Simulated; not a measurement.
System: linear Hf chain.

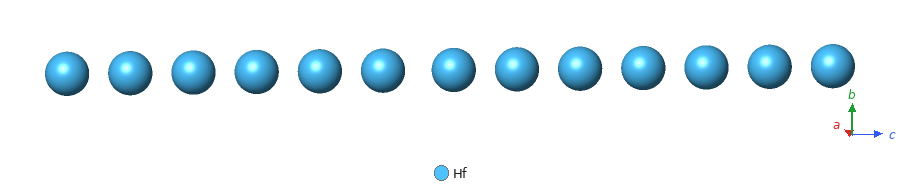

The structure (hafnium blue). Some periodic images of atoms are drawn too.

The cell holds 12 atoms: 12 Hf. Cell: a = 7.500 Å, b = 7.500 Å, c = 30.516 Å, α = 90.0°, β = 90.0°, γ = 90.0°. Vacuum lies along a and b. The structure's axis is c.

```
Hf
1.0
     7.50000    0.00000    0.00000
     0.00000    7.50000    0.00000
     0.00000    0.00000   30.51649
Hf
12
Direct
  0.50000 0.50000 0.00000
  0.50000 0.50000 0.08251
  0.50000 0.50000 0.16503
  0.50000 0.50000 0.24754
  0.50000 0.50000 0.33006
  0.50000 0.50000 0.41257
  0.50000 0.50000 0.50492
  0.50000 0.50000 0.58743
  0.50000 0.50000 0.66994
  0.50000 0.50000 0.75246
  0.50000 0.50000 0.83497
  0.50000 0.50000 0.91749
```

Level of theory: DFT LDA, plane waves, PAW; transmission of a junction in a chain. Run with stretch of the bond 0.3 Å, cutoff 420 eV, 1×1×4 k-mesh, smearing width 0.05 eV, PAW set soft 2. Spin-orbit coupling is left out.

**Question.** Predict the transmission against energy.

Each channel passes at most one electron wave, so a value between whole numbers means that at least one channel is partly reflected. At the Fermi level the transmission is 4.43.

Table of transmission, one spin by energy, zero at the Fermi level:

| energy (eV) | transmission, one spin |
| --- | --- |
| -2.0000 | 1.000 |
| -1.7550 | 1.000 |
| -1.5100 | 1.40 |
| -1.2650 | 2.15 |
| -0.9850 | 3.10 |
| -0.7400 | 3.35 |
| -0.4950 | 3.50 |
| -0.2500 | 3.57 |
| -0.0050 | 4.42 |
| 0.2400 | 5.40 |
| 0.4850 | 5.38 |
| 0.6250 | 5.40 |
| 0.7650 | 5.37 |
| 1.0100 | 5.11 |
| 1.2550 | 3.13 |
| 1.5000 | 2.98 |
| 1.7450 | 2.53 |

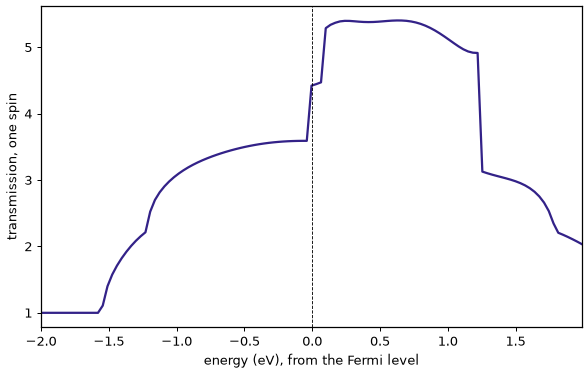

Transmission, one spin against energy.

Run time: 53 s on 4 threads of Intel Xeon Platinum 8375C at 2.90GHz (Ice Lake), shared host (SCF, transmission and DOS, LDA, Hf, 12 atoms, k-mesh 1×1×4, cutoff 420 eV).

[Logs are printed without paths, hosts, clocks, repeated set-up lines and the standing remarks that a program may print on its own settings, such as how far it seeks lower states.]

[Hosts, paths, dates, database ids (printed as entryN), source tags and the programs' standing remarks are cut or masked in the printed files.]
